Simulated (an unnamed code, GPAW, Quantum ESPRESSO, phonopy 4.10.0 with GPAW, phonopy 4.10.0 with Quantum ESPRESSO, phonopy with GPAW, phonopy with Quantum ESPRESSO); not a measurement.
# HfO2 (P-6m2): what a setting does to phonons from forces

Aim: how the phonons of HfO2 (P-6m2) from displaced cells move with one setting.

Method: DFT LDA, plane waves, GBRV ultrasoft pseudopotentials (first level), in Quantum ESPRESSO 7.5.

## 1. Starting point

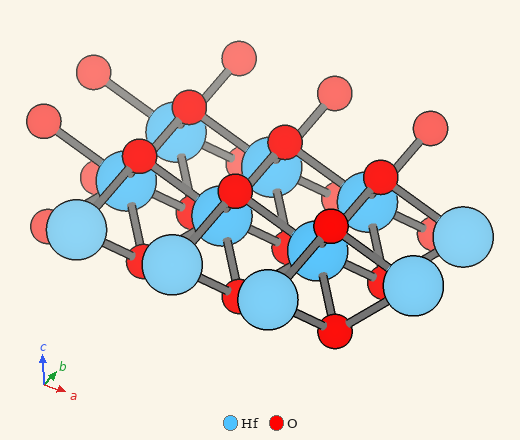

The cell as given, slightly off an axis (hafnium blue, oxygen red). 3×2×1 cells are drawn. Some periodic images of atoms are drawn too.

The cell holds 3 atoms: 1 Hf and 2 O. Cell: a = 3.240 Å, b = 3.240 Å, c = 20.000 Å, α = 90.0°, β = 90.0°, γ = 120.0°. Vacuum lies along c.

## 2. A first look

A cheap run with smearing and empty bands tells whether the crystal has a gap, which sets the smearing width and the k meshes later on.

This step: DFT LDA, scalar-relativistic, plane waves, PAW; PAW set soft_1 (unnamed code).

File input.yaml:

```yaml
crystal:
  lattice:
    - [3.24, 0.0, 0.0]
    - [-1.62, 2.80592, 0.0]
    - [0.0, 0.0, 20.0]
  atoms:
    - { symbol: Hf, position: [0.333333, 0.666667, 0.5] }
    - { symbol: O, position: [0.666667, 0.333333, 0.56125] }
    - { symbol: O, position: [0.666667, 0.333333, 0.43875] }
kpoints:
  mp_grid: { grid: [6, 6, 1] }
hamiltonian:
  xc: lda
  pseudopotentials: { kind: paw, paw: { folder: soft_1 }, xc_functional: pbe }
scf:
  occupations: { method: gaussian, width: 0.1 }
output:
  forces: true
  stress: true
  eigenvalues: true
```

Run with:

```sh
$ dft run input.yaml --threads 4 --pin off --max-ram 9216MiB --backend cpu --events-out ev --progress --plain --runs-dir out
```

Numbers of over 12 decimals in the logs are rounded to 6 here.

The log of the run:

```text
Warning: the atoms were moved onto the symmetric positions of the space group found under crystal.symmetry.tolerance 1.0e-5 (fractional; no operation is sought that the atoms, as they stand in a round, miss by more than twice it, and no atom is moved by as much as it), and the run uses the moved positions. Before a round's move an operation carried an atom to 4.32e-6 Å from where it should land, the largest such dist [...]
Engine: dft, aarch64-unknown-linux-gnu
Pseudopotentials: kind: paw
Pseudopotential: Hf, paw, valence charge 26, recommended cutoff 420 eV (normal), soft_1/Hf.paw
Pseudopotential: O, paw, valence charge 6, recommended cutoff 420 eV (normal), soft_1/O.paw
Functional definition: SPW92
  exchange = slater_x
  correlation = pw_c
Crystal: 3 atoms, lattice volume = 181.824 Å³
Basis set: ecut = 420 eV, 3643 PW (Γ)
Bands: 23, of which v1, the nominal top of the filled ones, is band 19 counted from 1 (18 counted from 0)
[...]
E_core_change = 2.650931  (= ΣΔE_core)
  E_smearing   = -0.000000  (= −TS)
  E_closure    = -0.000000  (closes the sum)
  Σ components = -16590.435569   (vs F -16590.435569, Δ=0.00e0)
--- Forces (eV/Å), atoms counted from 1 ---
  atom   1  Hf    -0.00000000    -0.00000000     0.00000000
  atom   2  O      0.00000000    -0.00000000    -2.41541619
  atom   3  O      0.00000000    -0.00000000     2.41541619
  max |Σ_I F_I| component: 3.05e-16 eV/Å
--- Stress (GPa, compression-positive) ---
       -6.784258       0.000000       0.000000
        0.000000      -6.784258       0.000000
        0.000000       0.000000      -5.209039
  P = ⅓ Tr σ = -6.2592 GPa (-62.592 kbar)
--- Band table (eV; the first three rows and the last of 7) ---
  k-point 0: bands = [... 15 lower, -7.0524, -5.8810, -5.8810, -4.5138, -1.3012, 0.0522, 0.8697, 0.8697]
  k-point 1: bands = [... 15 lower, -6.7449, -6.2106, -6.1618, -4.4085, -1.4270, 0.5301, 1.0336, 1.0346]
  k-point 2: bands = [... 15 lower, -6.7667, -6.6494, -6.1431, -4.4298, -2.2969, 1.2109, 1.3634, 1.6094]
  k-point 6: bands = [... 15 lower, -6.8620, -6.8456, -5.7927, -4.6005, -2.4964, 0.0031, 2.0672, 3.0170]
[key lines of the parts left out:]
SCF converged after 10 iterations
Free energy (F): -16590.435569 eV
Fermi energy:    -3.452117 eV
```

The job ended after 0.8 s (4 threads of Arm Neoverse V2, shared host; peak memory 0.39 GiB).

Numbers from this step:

```
gap on the k-mesh : 1.871 eV
area per atom     : 3.03 Å²
```

A gap of 1.9 eV opens on this mesh, so the crystal is taken as an insulator.

## 3. The level's own cell, Quantum ESPRESSO LDA

A level has its own equilibrium cell, which is sought here; levels that aren't relaxed below take the first one's cell. Plane waves with GBRV ultrasoft potentials: the basis doesn't move with the atoms and converges with the cutoff.

This step: DFT LDA, plane waves, GBRV ultrasoft pseudopotentials (Quantum ESPRESSO 7.5).

File relax.py:

```python
import os
import numpy as np
from ase.io import read, write
from ase.calculators.espresso import Espresso, EspressoProfile
from ase.constraints import FixSymmetry
from ase.optimize import BFGS
from ase.filters import FrechetCellFilter

def calculator(label):
    return Espresso(profile=EspressoProfile(command='mpirun -n 4 pw.x -nk 4', pseudo_dir=os.path.abspath('pseudo')), directory=label,
                    pseudopotentials={'Hf': 'Hf.upf', 'O': 'O.upf'}, kpts=(9, 9, 1),
                    input_data=dict(ecutwfc=61.0, ecutrho=366.0, occupations='smearing', smearing='gaussian', degauss=0.002, conv_thr=1e-10,
                                    mixing_beta=0.7, electron_maxstep=200, tprnfor=True, tstress=True, disk_io='none'))

atoms = read('POSCAR')
atoms.set_constraint(FixSymmetry(atoms, symprec=1e-3))
atoms.calc = calculator('relax')
opt = BFGS(FrechetCellFilter(atoms, mask=[1, 1, 0, 0, 0, 1]), trajectory='relax.traj')
if not opt.run(fmax=0.002, steps=80):
    raise RuntimeError('relaxation not converged')
print('cell', atoms.cell.cellpar().round(4), 'volume per atom', round(atoms.get_volume() / len(atoms), 4))
```

File POSCAR:

```
Hf O 
 1.0000000000000000
     3.2400000000000002    0.0000000000000000    0.0000000000000000
    -1.6200000000000001    2.8059200000000000    0.0000000000000000
     0.0000000000000000    0.0000000000000000   20.0000000000000000
 Hf  O  
   1   2
Direct
  0.3333330000000000  0.6666670000000000  0.5000000000000000
  0.6666670000000000  0.3333330000000000  0.5612500000000001
  0.6666670000000000  0.3333330000000000  0.4387500000000000
```

Run with:

```sh
$ python relax.py
```

The log of the run:

```text
[clock times left out]
Step          Energy          fmax
BFGS:    0    -3039.786801        2.629794
BFGS:    1    -3040.111068        2.127918
BFGS:    2    -3040.415563        1.582736
BFGS:    3    -3040.467953        0.511531
BFGS:    4    -3040.480943        0.365362
BFGS:    5    -3040.493564        0.010590
BFGS:    6    -3040.493565        0.000855
cell [  3.056   3.056  20.     90.     90.    120.   ] volume per atom 53.9193
```

Step by step:

```
step  energy less that of the first step (eV)  largest force (eV/Å)  volume (Å³)
   1                                   0.0000                2.4640       181.82
   2                                  -0.3243                1.6470       177.33
   3                                  -0.6288                1.5827       163.56
   4                                  -0.6812                0.3644       165.93
   5                                  -0.6941                0.2464       164.71
   6                                  -0.7068                0.0106       161.76
   7                                  -0.7068                0.0009       161.76
```

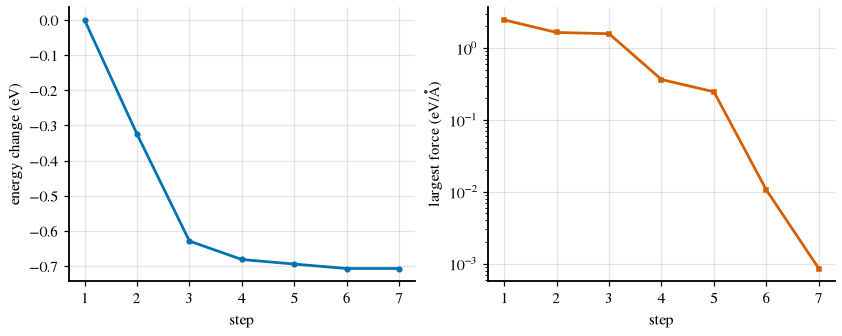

Energy and largest force along the relaxation.

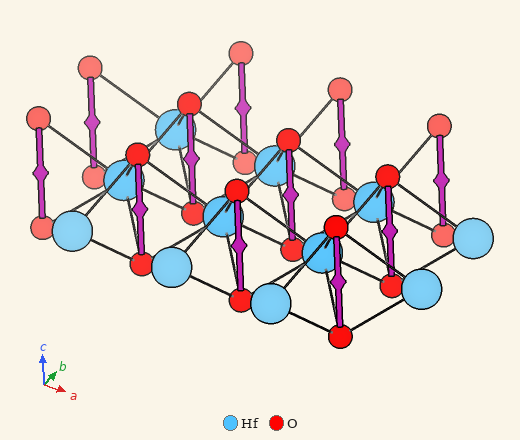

Displacements in the relaxation, exaggerated, measured against the changing cell; the longest in the cell stands for 0.08 Å. 3×2×1 cells are drawn. Some periodic images of atoms are drawn too.

```
cell as run  before  after  change
      a (Å)   3.240  3.056  -5.7 %
      b (Å)   3.240  3.056  -5.7 %
```

The atoms that moved most (Å, along periodic axes as changes of fractional coordinates times the final cell, across vacuum about the mean position):

```
atom     dx     dy      dz  length
  O2  0.000  0.000  -0.078   0.078
  O3  0.000  0.000   0.078   0.078
```

Final coordinates:

```
Hf O
1.0
     3.05599    0.00000    0.00000
    -1.52800    2.64657    0.00000
     0.00000    0.00000   20.00000
Hf O
1 2
Direct
  0.33333 0.66667 0.50000
  0.66667 0.33333 0.55733
  0.66667 0.33333 0.44267
```

Worked out from the results:

| Property | Result |
| --- | --- |
| area per atom | 2.696 Å² |

The cutoff is raised for this step, since the stress converges more slowly than the forces and a low one would shrink the cell.

## 4. Displaced cells, Quantum ESPRESSO LDA (own cell)

At the zone centre all cells move alike, so single atoms of the unit cell are moved, by 0.02 Å along the few directions that symmetry leaves unlike. A plane-wave run of another program serves as the yardstick of the series.

File forces.py:

```python
import os
import numpy as np
from ase.io import read, write
from ase.calculators.espresso import Espresso, EspressoProfile
from glob import glob

def calculator(label):
    return Espresso(profile=EspressoProfile(command='mpirun -n 4 pw.x -nk 4', pseudo_dir=os.path.abspath('pseudo')), directory=label,
                    pseudopotentials={'Hf': 'Hf.upf', 'O': 'O.upf'}, kpts=(9, 9, 1),
                    input_data=dict(ecutwfc=45.0, ecutrho=270.0, occupations='smearing', smearing='gaussian', degauss=0.002, conv_thr=1e-10,
                                    mixing_beta=0.7, electron_maxstep=200, tprnfor=True, tstress=False, disk_io='none'))

forces = []
for name in sorted(glob('POSCAR-*')):
    atoms = read(name, format='vasp')
    atoms.calc = calculator(name.replace('POSCAR', 'disp'))
    forces.append(atoms.get_forces())
    print(name, 'energy', round(atoms.get_potential_energy(), 6), 'eV  largest force', round(float(abs(forces[-1]).max()), 5), 'eV/A', flush=True)
np.save('forces.npy', np.array(forces))
```

File POSCAR:

```
Hf O 
 1.0000000000000000
     3.0559931740235688    0.0000000000000000    0.0000000000000000
    -1.5279965870117844    2.6465677224962496    0.0000000000000000
     0.0000000000000000    0.0000000000000000   20.0000000000000000
 Hf  O  
   1   2
Direct
  0.3333333333333334  0.6666666666666666  0.5000000000000000
  0.6666666666666666  0.3333333333333334  0.5573289000000000
  0.6666666666666666  0.3333333333333334  0.4426711000000000
```

File displace.py:

```python
import phonopy
from phonopy.interface.calculator import read_crystal_structure, write_supercells_with_displacements

cell, info = read_crystal_structure('POSCAR', interface_mode='vasp')
ph = phonopy.Phonopy(cell, supercell_matrix=[1, 1, 1], primitive_matrix='P')
ph.generate_displacements(distance=0.02, is_diagonal=False)
write_supercells_with_displacements('vasp', ph.supercell, ph.supercells_with_displacements)
ph.save('phonopy_disp.yaml')
print(len(ph.supercells_with_displacements), 'displaced supercells of', len(ph.supercell), 'atoms')
```

Run with:

```sh
$ python displace.py
$ python forces.py
```

The log of the run:

```text
POSCAR-001 energy -3040.467137 eV  largest force 0.31407 eV/A
POSCAR-002 energy -3040.463972 eV  largest force 0.63073 eV/A
POSCAR-003 energy -3040.469652 eV  largest force 0.15709 eV/A
POSCAR-004 energy -3040.465862 eV  largest force 0.44599 eV/A
POSCAR-005 energy -3040.465504 eV  largest force 0.47261 eV/A
```

The largest force components lie between 0.16 and 0.63 eV/Å. The forces are taken at 45 Ry, well under the cutoff of the relaxation, so they carry a larger basis error.

## 5. Force constants by phonopy, Quantum ESPRESSO LDA (own cell)

Forces over shifts give the constants, symmetry fills in the rest, and the drift of the forces is removed so that the acoustic modes vanish at Γ.

File phonons.py:

```python
import numpy as np
import phonopy

ph = phonopy.load('phonopy_disp.yaml', produce_fc=False, is_nac=False)
f = np.load('forces.npy')
ph.forces = f - f.mean(axis=1, keepdims=True)
ph.produce_force_constants()
ph.symmetrize_force_constants()
ph.run_qpoints([[0, 0, 0]])
print('THz', np.round(ph.qpoints.frequencies[0], 3))
ph.set_irreps([0, 0, 0], degeneracy_tolerance=0.05)
ph.show_irreps()
```

Run with:

```sh
$ python phonons.py
```

The log of the run:

```text
THz [-4.82  -4.82  -0.     0.     0.    11.894 11.894 16.855 21.463]

-------------------------------
  Irreducible representations
-------------------------------
q-point: [0. 0. 0.]
Point group: -6m2
Point group at q-point: -6m2

Original rotation matrices:

     1         2         3         4         5         6
 --------  --------  --------  --------  --------  --------
  1  0  0  -1  1  0   0 -1  0   1  0  0  -1  1  0   0 -1  0
  0  1  0  -1  0  0   1 -1  0   0  1  0  -1  0  0   1 -1  0
  0  0  1   0  0 -1   0  0  1   0  0 -1   0  0  1   0  0 -1

     7         8         9        10        11        12
 --------  --------  --------  --------  --------  --------
  0 -1  0   1  0  0  -1  1  0   0 -1  0   1  0  0  -1  1  0
 -1  0  0   1 -1  0   0  1  0  -1  0  0   1 -1  0   0  1  0
  0  0 -1   0  0  1   0  0 -1   0  0  1   0  0 -1   0  0  1

Transformation matrix:

 1.000  0.000  0.000
 0.000  1.000  0.000
 0.000  0.000  1.000

Rotation matrices after transformation matrix:

     E        S3        C3        sgh       C3        S3
 --------  --------  --------  --------  --------  --------
  1  0  0  -1  1  0   0 -1  0   1  0  0  -1  1  0   0 -1  0
  0  1  0  -1  0  0   1 -1  0   0  1  0  -1  0  0   1 -1  0
  0  0  1   0  0 -1   0  0  1   0  0 -1   0  0  1   0  0 -1

    C'2       sgv       C'2       sgv       C'2       sgv
 --------  --------  --------  --------  --------  --------
  0 -1  0   1  0  0  -1  1  0   0 -1  0   1  0  0  -1  1  0
 -1  0  0   1 -1  0   0  1  0  -1  0  0   1 -1  0   0  1  0
  0  0 -1   0  0  1   0  0 -1   0  0  1   0  0 -1   0  0  1

Character table:

  1 (  -4.820): E''
    ( 2,   0.0) ( 1,   0.0) ( 1, 180.0) ( 2, 180.0) ( 1, 180.0) ( 1,   0.0)
    ( 0,   0.0) ( 0,   0.0) ( 0,   0.0) ( 0,   0.0) ( 0,   0.0) ( 0,   0.0)

  3 (  -0.000): Not found. Try adjusting tolerance value in IRREPS.
    ( 3,   0.0) ( 2, 180.0) ( 0,   0.0) ( 1,   0.0) ( 0,   0.0) ( 2, 180.0)
    ( 1, 180.0) ( 1,   0.0) ( 1, 180.0) ( 1,   0.0) ( 1, 180.0) ( 1,   0.0)

  6 (  11.894): E'
    ( 2,   0.0) ( 1, 180.0) ( 1, 180.0) ( 2,   0.0) ( 1, 180.0) ( 1, 180.0)
    ( 0,   0.0) ( 0,   0.0) ( 0,   0.0) ( 0,   0.0) ( 0,   0.0) ( 0,   0.0)

  8 (  16.855): A2''
    ( 1,   0.0) ( 1, 180.0) ( 1,   0.0) ( 1, 180.0) ( 1,   0.0) ( 1, 180.0)
    ( 1, 180.0) ( 1,   0.0) ( 1, 180.0) ( 1,   0.0) ( 1, 180.0) ( 1,   0.0)

  9 (  21.463): A1'
    ( 1,   0.0) ( 1,   0.0) ( 1,   0.0) ( 1,   0.0) ( 1,   0.0) ( 1,   0.0)
    ( 1,   0.0) ( 1,   0.0) ( 1,   0.0) ( 1,   0.0) ( 1,   0.0) ( 1,   0.0)
```

Worked out from the results:

```yaml
highest_optical_zone_centre_mode_no_lo_to_term: 715.9 cm⁻¹
lowest_optical_zone_centre_mode: -160.8 cm⁻¹
```

No LO-TO term; unit eigenvectors of the mass-weighted matrix. Modes at Γ, with each element's share of the kinetic energy (negative means imaginary):

```
mode  frequency (cm⁻¹)  Hf %  O %
   1            -160.8     0  100
   2            -160.8     0  100
   3               0.0    85   15
   4               0.0    85   15
   5               0.0    85   15
   6             396.7    15   85
   7             396.7    15   85
   8             562.2    15   85
   9             715.9     0  100
```

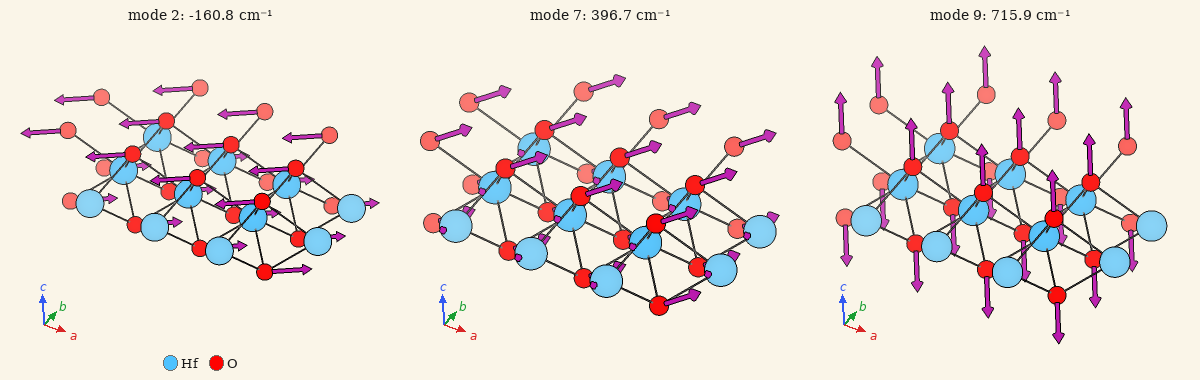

Displacement patterns of modes 2, 7 and 9 at Γ; arrows are exaggerated. 3×2×1 cells are drawn. Some periodic images of atoms are drawn too.

The lowest optical mode at Γ is imaginary, 161i cm⁻¹.

## 6. Displaced cells, shift 0.02 Å

A small shift can drown in the noise of the forces and a large one picks up anharmonic terms, so the shift is scanned. Atomic orbitals (dzp) on a grid make a smaller and less complete basis than plane waves.

This step: DFT LDA, scalar-relativistic, numerical atomic orbitals (dzp), GPAW PAW setups (GPAW 26.7.0).

File forces.py:

```python
import os
import numpy as np
from ase.io import read, write
from gpaw import GPAW, FermiDirac
from glob import glob
from ase.parallel import parprint, world

def calculator(label):
    return GPAW(mode='lcao', basis='dzp', h=0.14, xc='LDA', kpts={'size': (9, 9, 1), 'gamma': True},
                occupations=FermiDirac(0.01), convergence={'density': 1e-7}, maxiter=200, txt=label + '.txt')

forces = []
for name in sorted(glob('POSCAR-*')):
    atoms = read(name, format='vasp')
    atoms.calc = calculator(name.replace('POSCAR', 'disp'))
    forces.append(atoms.get_forces())
    parprint(name, 'energy', round(atoms.get_potential_energy(), 6), 'eV  largest force', round(float(abs(forces[-1]).max()), 5), 'eV/A', flush=True)
if world.rank == 0:
    np.save('forces.npy', np.array(forces))
```

POSCAR is that of step 4.

displace.py is that of step 4.

Run with:

```sh
$ python displace.py
$ mpirun -n 4 gpaw python forces.py
```

The log of the run:

```text
POSCAR-001 energy -26.927563 eV  largest force 0.45626 eV/A
POSCAR-002 energy -26.924607 eV  largest force 0.781 eV/A
POSCAR-003 energy -26.930153 eV  largest force 0.45621 eV/A
POSCAR-004 energy -26.935609 eV  largest force 0.32332 eV/A
POSCAR-005 energy -26.917452 eV  largest force 0.93445 eV/A
```

The largest force components lie between 0.32 and 0.93 eV/Å.

## 7. From forces to phonons, shift 0.02 Å

phonons.py is that of step 5.

Run with:

```sh
$ python phonons.py
```

The log of the run:

```text
THz [-4.676 -4.676 -0.     0.     0.    12.49  12.49  17.184 21.808]

-------------------------------
  Irreducible representations
-------------------------------
q-point: [0. 0. 0.]
Point group: -6m2
Point group at q-point: -6m2

Original rotation matrices:

     1         2         3         4         5         6
 --------  --------  --------  --------  --------  --------
  1  0  0  -1  1  0   0 -1  0   1  0  0  -1  1  0   0 -1  0
  0  1  0  -1  0  0   1 -1  0   0  1  0  -1  0  0   1 -1  0
  0  0  1   0  0 -1   0  0  1   0  0 -1   0  0  1   0  0 -1

     7         8         9        10        11        12
 --------  --------  --------  --------  --------  --------
[...]
Transformation matrix:

 1.000  0.000  0.000
 0.000  1.000  0.000
 0.000  0.000  1.000

Rotation matrices after transformation matrix:

     E        S3        C3        sgh       C3        S3
 --------  --------  --------  --------  --------  --------
[...]
C'2       sgv       C'2       sgv       C'2       sgv
 --------  --------  --------  --------  --------  --------
[...]
-1  0  0   1 -1  0   0  1  0  -1  0  0   1 -1  0   0  1  0
  0  0 -1   0  0  1   0  0 -1   0  0  1   0  0 -1   0  0  1

Character table:

  1 (  -4.676): E''
    ( 2,   0.0) ( 1,   0.0) ( 1, 180.0) ( 2, 180.0) ( 1, 180.0) ( 1,   0.0)
    ( 0,   0.0) ( 0,   0.0) ( 0,   0.0) ( 0,   0.0) ( 0,   0.0) ( 0,   0.0)

  3 (  -0.000): Not found. Try adjusting tolerance value in IRREPS.
    ( 3,   0.0) ( 2, 180.0) ( 0,   0.0) ( 1,   0.0) ( 0,   0.0) ( 2, 180.0)
[...]
6 (  12.490): E'
[...]
8 (  17.184): A2''
[...]
9 (  21.808): A1'
    ( 1,   0.0) ( 1,   0.0) ( 1,   0.0) ( 1,   0.0) ( 1,   0.0) ( 1,   0.0)
    ( 1,   0.0) ( 1,   0.0) ( 1,   0.0) ( 1,   0.0) ( 1,   0.0) ( 1,   0.0)
```

The highest optical mode goes from 716 cm⁻¹ in the first run to 727 cm⁻¹ in the same cell.

## 8. Side by side: Quantum ESPRESSO LDA GBRV ultrasoft 45 (own cell) and GPAW LDA dzp, shift 0.02 A

Modes are matched by rank at each shared wavevector, so modes of unlike symmetry can be paired where their order differs.

Numbers from this step:

| Item | Value |
| --- | --- |
| root-mean-square difference | 13.48 cm⁻¹ |
| largest difference | 19.89 cm⁻¹ |

Mode numbers are those of the first run; the acoustic modes at Γ are left out. Frequencies side by side, by row:

```
q (reciprocal lattice)  mode  Quantum ESPRESSO LDA GBRV ultrasoft 45 (own cell) (cm⁻¹)  GPAW LDA dzp, shift 0.02 A (cm⁻¹)
                 0 0 0     1                                                    -160.8                               -156
                 0 0 0     2                                                    -160.8                               -156
                 0 0 0     6                                                     396.7                              416.6
                 0 0 0     7                                                     396.7                              416.6
                 0 0 0     8                                                     562.2                              573.2
                 0 0 0     9                                                     715.9                              727.4
```

The largest difference on the solved modes is 19.9 cm⁻¹, 2.8 % of the first level's highest frequency, between 397 and 417 cm⁻¹ as paired by rank.

## 9. Displaced cells, shift 0.001 Å

forces.py is that of step 6.

POSCAR is that of step 6.

displace.py, as its differences from that of step 6:

```diff
@@ -5,3 +5,3 @@
 ph = phonopy.Phonopy(cell, supercell_matrix=[1, 1, 1], primitive_matrix='P')
-ph.generate_displacements(distance=0.02, is_diagonal=False)
+ph.generate_displacements(distance=0.001, is_diagonal=False)
 write_supercells_with_displacements('vasp', ph.supercell, ph.supercells_with_displacements)
```

Run with:

```sh
$ python displace.py
$ mpirun -n 4 gpaw python forces.py
```

The log of the run:

```text
POSCAR-001 energy -26.931016 eV  largest force 0.44973 eV/A
POSCAR-002 energy -26.931194 eV  largest force 0.46613 eV/A
POSCAR-003 energy -26.931023 eV  largest force 0.44973 eV/A
POSCAR-004 energy -26.931648 eV  largest force 0.44227 eV/A
POSCAR-005 energy -26.930748 eV  largest force 0.47416 eV/A
```

The largest force components lie between 0.44 and 0.47 eV/Å.

(Continued in part 2 of 3.)

[Host names and launcher messages were left out of these logs when they were recorded.]

[Logs are printed without paths, hosts, clocks, repeated set-up lines and the standing remarks that a program may print on its own settings, such as how far it seeks lower states.]

[Hosts, paths, dates, database ids (printed as entryN), source tags and the programs' standing remarks are cut or masked in the printed files.]
